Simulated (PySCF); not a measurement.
The calculation's input:

```
{"job": {"kind": "uv", "xc": "CAM-B3LYP", "basis": "def2-SVPD", "nstates": 8, "ntriplets": 3}, "charge": 0, "multiplicity": 1}
C      4.316589     0.255222    -0.073821
C      2.872204     0.175744    -0.024754
C      1.658948     0.109487     0.016441
Al    -0.268775    -0.011825     0.095631
C     -1.777941     1.327592     0.137385
C     -2.704980     0.523599    -0.732739
C     -2.613667    -0.805455    -0.785352
C     -1.581725    -1.541802     0.023915
H      4.623742     1.068071    -0.732420
H      4.715902     0.439395     0.923937
H      4.729877    -0.680339    -0.451768
H     -1.712661     2.360662    -0.216408
H     -2.190579     1.380886     1.155721
H     -3.442249     1.047546    -1.329525
H     -3.274579    -1.377634    -1.425794
H     -1.979185    -1.735535     1.031275
H     -1.377917    -2.523584    -0.413292
```

Command:

```sh
OMP_NUM_THREADS=1 python probes_run.py task.json out
```

Geometry: GFN2-xTB.

The calculation used PySCF 2.14.0, CAM-B3LYP/def2-SVPD, SCF density, gas phase.

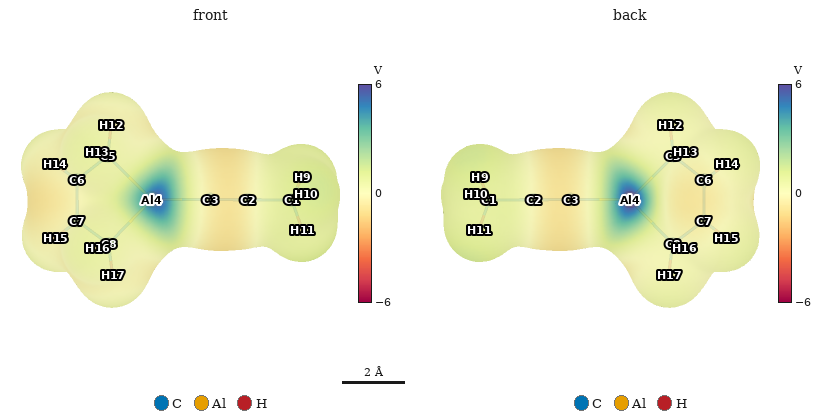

C7H9Al (SMILES CC#[C][Al]1[CH2]C=C[CH2]1). The molecular electrostatic potential painted on the density surface at 0.004 e/bohr³, seen from the front and from behind; red is negative and blue positive.

> Describe the electrostatic potential map.

The most negative region (about −0.9 V) lies over C2, C3, C6 and C7, the most positive (about +5.3 V) over Al4.

> How polar is the molecule by this calculation?

Its dipole moment is 2.11 D.

The TDDFT CAM-B3LYP/def2-SVPD run behind this (17 atoms in its input) needed 1.9 min of wall time on one thread of Arm Neoverse N1, with a peak memory of 1.1 GiB. The host was shared, so the time is rough.
